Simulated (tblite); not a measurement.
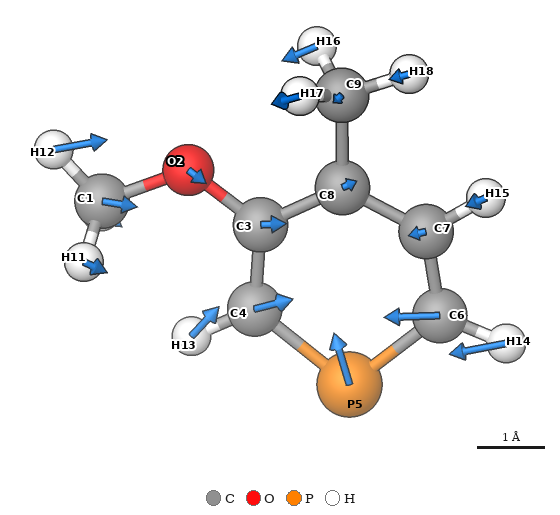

This is a relaxation of C7H9OP. The starting structure is drawn; blue arrows show the displacements, magnified 10 times. The two geometries are superimposed by the best rigid fit.

The picture is a ball-and-stick view, seen at a tilt.

Method: GFN2-xTB geometry optimisation, gas phase in tblite. 

### What did the optimiser do to the structure, and how much energy did it gain?

Over 24 geometry steps the energy falls by 38.5 kJ/mol. The atom that moves furthest after the best rigid fit is an H atom (0.091 Å). By element the largest moves are H 0.091 Å, P 0.086 Å, C 0.086 Å, O 0.036 Å. Near-neighbour distances that change, for instance: C–P 1.831 → 1.726 Å, C–C 1.419 → 1.383 Å, C–O 1.432 → 1.405 Å, C–C 1.522 → 1.497 Å. Bond angles that change, for instance: C–C–C 117.5° → 120.6°, H–C–H 110.1° → 107.2°, C–C–H 121.5° → 119.1°.
